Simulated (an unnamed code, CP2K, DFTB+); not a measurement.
## Atom list for Mg-Ca alloy (0001) slab (64 atoms)

The starting structure: Hcp Mg (a = 3.209 Å, c = 5.211 Å), (0001) slab of 2 repeat layers, 4 x 4 surface cells, 12 Å of vacuum; 26 atoms Ca at random; atoms within 3.13 Å of the bottom held; every coordinate displaced by a Gaussian of 0.05 Å. Then every atom was moved at random, 0.02 Å r.m.s. a Cartesian component.

Geometry: the built cell with every atom moved at random. Computed with the unnamed code: Kohn-Sham DFT, PBE, PAW, plane waves; cutoff 420 eV, Γ point, fermi-dirac smearing of 0.05 eV.

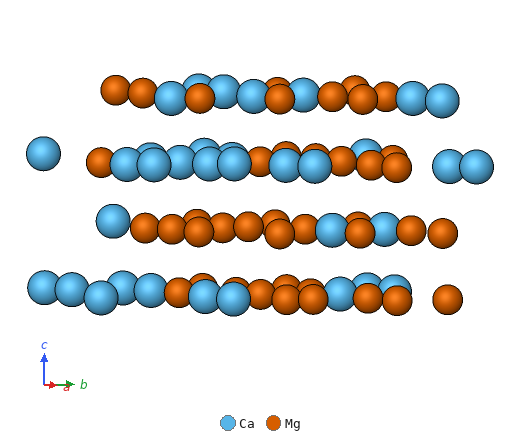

The structure (calcium blue, magnesium orange). Some periodic images of atoms are drawn too.

Cell vectors (Å):

```
12.836 0.000 0.000
6.418 11.116 0.000
0.000 0.000 19.817
```

Positions in Å, forces in eV/Å:

```csv
atom,x,y,z,fx,fy,fz
Ca1,6.532,11.111,6.026,-0.617,-1.155,-0.944
Mg2,12.794,1.867,8.617,-0.106,-0.057,0.218
Ca3,19.230,11.110,11.270,0.932,-0.061,-0.399
Mg4,12.921,1.865,13.856,0.275,0.081,0.453
Ca5,3.257,0.005,6.055,-0.675,-0.883,-1.528
Ca6,3.164,1.752,8.713,-0.160,0.610,0.053
Mg7,9.682,11.050,11.207,-0.088,-0.470,0.686
Mg8,3.255,1.829,13.850,-0.081,-0.452,0.163
Ca9,1.581,2.726,6.031,0.282,1.187,-1.054
Mg10,14.402,4.656,8.560,0.159,-0.163,-0.239
Ca11,14.379,2.774,11.327,0.373,-0.492,0.173
Mg12,14.511,4.621,13.849,-0.191,0.067,0.452
Ca13,6.390,0.092,5.837,1.575,-0.478,-0.825
Mg14,6.441,1.911,8.553,0.238,-0.350,0.049
Mg15,6.499,0.061,11.145,-0.390,-0.416,-0.002
Mg16,6.459,1.807,13.845,-0.576,-0.159,0.100
Ca17,4.891,2.707,6.047,0.238,1.598,-0.960
Mg18,4.753,4.668,8.617,0.084,0.119,-0.411
Ca19,4.789,2.728,11.165,0.286,-0.674,0.534
Ca20,4.879,4.700,13.843,-0.591,-0.328,1.744
Mg21,3.192,5.462,6.039,0.154,0.745,-0.006
Mg22,16.024,7.416,8.610,0.329,0.171,-0.015
Ca23,3.207,5.526,11.256,-0.151,0.989,-0.334
Mg24,16.087,7.506,13.854,-0.147,-0.266,0.058
Mg25,16.012,11.062,5.956,0.016,-0.296,0.154
Mg26,9.559,1.915,8.613,0.076,-0.512,-0.585
Ca27,16.092,11.112,11.179,-0.492,-0.455,-0.861
Ca28,9.658,1.842,13.744,0.021,0.172,1.818
Mg29,8.080,2.734,6.067,0.060,0.376,-0.196
Mg30,8.015,4.570,8.583,0.232,0.315,-0.480
Ca31,7.995,2.812,11.173,-0.159,-0.328,-0.034
Ca32,7.982,4.623,13.915,0.126,-0.246,1.093
Mg33,6.534,5.658,5.994,-0.185,-0.147,0.016
Mg34,6.348,7.347,8.616,0.116,0.444,-0.159
Ca35,6.505,5.502,11.202,0.145,1.242,-0.547
Mg36,6.529,7.383,13.811,-0.557,0.501,0.027
Mg37,4.833,8.368,6.011,-0.152,-0.340,0.060
Mg38,17.743,10.238,8.623,-0.396,-0.338,-0.404
Mg39,4.853,8.341,11.225,0.007,-0.319,-0.271
Ca40,17.767,10.209,13.821,0.086,-0.749,1.574
Ca41,11.254,2.687,6.024,-0.928,0.662,-0.977
Mg42,11.205,4.500,8.735,-0.270,0.528,-0.907
Ca43,11.170,2.890,11.213,0.081,-0.563,-0.146
Ca44,11.214,4.713,13.842,0.896,-0.251,1.244
Mg45,9.674,5.555,6.019,-0.277,-0.130,-0.020
Mg46,9.629,7.424,8.551,-0.660,-0.384,0.456
Mg47,9.609,5.559,11.216,0.082,0.540,-0.572
Ca48,9.561,7.369,13.804,0.508,1.107,0.886
Mg49,7.994,8.238,5.956,-0.106,-0.139,0.044
Mg50,8.033,10.191,8.552,-0.296,-0.662,0.491
Mg51,8.074,8.418,11.253,-0.016,-0.187,-0.418
Mg52,7.940,10.094,13.893,0.874,0.434,0.158
Mg53,12.813,5.511,5.919,0.244,0.209,-0.085
Ca54,12.839,7.399,8.618,0.412,-0.604,-0.016
Ca55,12.875,5.456,11.187,-0.154,1.245,0.512
Mg56,12.944,7.373,13.854,0.181,0.046,-0.068
Ca57,11.235,8.304,6.053,-0.129,-0.787,-1.845
Ca58,11.234,10.150,8.564,0.193,0.503,1.218
Mg59,11.315,8.333,11.256,-0.079,0.085,0.289
Mg60,11.315,10.183,13.765,-0.602,0.234,0.011
Mg61,14.520,8.285,6.000,0.264,-0.073,-0.129
Mg62,14.421,10.117,8.623,0.348,0.271,-0.285
Mg63,14.567,8.399,11.214,-0.265,-0.195,-0.148
Ca64,14.387,10.197,13.802,-0.400,-0.371,1.138
```

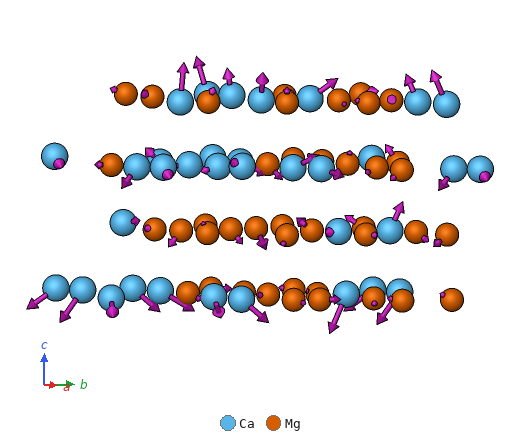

The forces as arrows, the longest 2.01 eV/Å. Some periodic images of atoms are drawn too.

Only the Γ point is sampled, in a cell whose shortest periodic width is 11 Å, which is coarse for a cell with partly filled levels.

The r.m.s. force component is 0.573 eV/Å; the longest force, 2.01 eV/Å, acts on Ca57, a held atom.

Run time: 22 s on 4 threads of Intel Xeon Platinum 8488C (Sapphire Rapids), shared host (unnamed code, SCF, PBE, Ca13Mg19, 64 atoms, k-mesh 1×1×1, cutoff 420 eV).

[Logs are printed without paths, hosts, clocks, repeated set-up lines and the standing remarks that a program may print on its own settings, such as how far it seeks lower states.]

[Hosts, paths, dates, database ids (printed as entryN), source tags and the programs' standing remarks are cut or masked in the printed files.]
